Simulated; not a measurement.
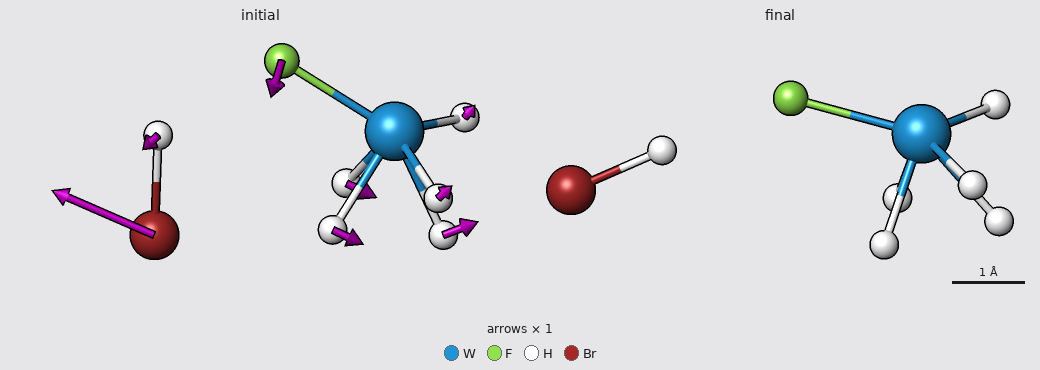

The structure of WH₆BrF before (left) and after (right) a relaxation, at one scale. The purple arrows give the displacements, at their true length.

Style: ball-and-stick. Shown at a tilt.

The run was meant to prepare an end point of a later path (reaction) calculation, from a guessed geometry; whether the relaxed structure still is that end point isn't judged here.

Level of theory: RKS PBE0/def2-mTZVP. Set-up: no spin polarisation; force threshold 0.03 eV/Å; at most 50 steps.

Q: Summarise the run.

A: The Br atom moves most after the best rigid fit: 1.58 Å. By element the largest moves are Br 1.58 Å, F 0.59 Å, H 0.55 Å, W 0.10 Å. Near-neighbour distances that change, for instance: Br–H 1.502 → 1.441 Å, F–W 1.874 → 1.902 Å, H–W 1.694 → 1.687 Å, H–W 1.648 → 1.653 Å. Bond angles that change, for instance: F–W–H 89.1° → 86.6°. The energy falls by 24.6 kJ/mol in 19 accepted moves (23 points after the start). The largest force component goes from 1.2 to 0.025 eV/Å. The line search rejected the trial steps at points 7, 12, 15, 17 of the run, counted from 0.

Cost: the PBE0/def2-mTZVP relaxation behind this (9 atoms in its input) took 44 s on 4 threads of Arm Neoverse V2, with a peak memory of 0.27 GiB. Launch command: `dft run input.yaml --threads 4 --pin off --max-ram 5120MiB --backend cpu --events-out ev --progress --plain --runs-dir out`. The host was shared with other jobs. The program was a development build.
